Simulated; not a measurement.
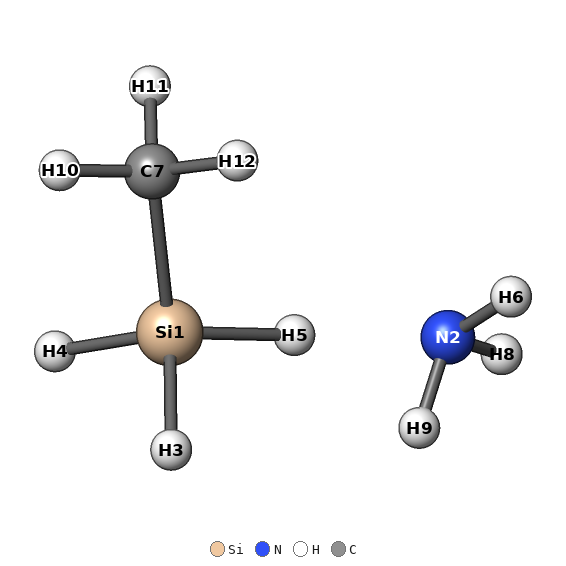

Harmonic vibrations computed with RKS PBE0-D4/def2-TZVP at a stationary point of the same level.

> Minimum or transition state?

A minimum: no imaginary frequency, and the lowest mode lies at 28 cm⁻¹.

> List the wavenumbers.

30 modes: 28, 69, 103, 104, 135, 171, 229, 516, 523, 711, 880, 882, 936, 953, 961, 1046, 1265, 1447, 1463, 1665, 1669, 2198, 2213, 2214, 3054, 3138, 3153, 3501, 3630, 3630 cm⁻¹.

The PBE0-D4/def2-TZVP vibrational analysis behind this (12 atoms in its input) took 70 s on 4 threads of Arm Neoverse V1. The host was shared with other jobs. The program was a development build.
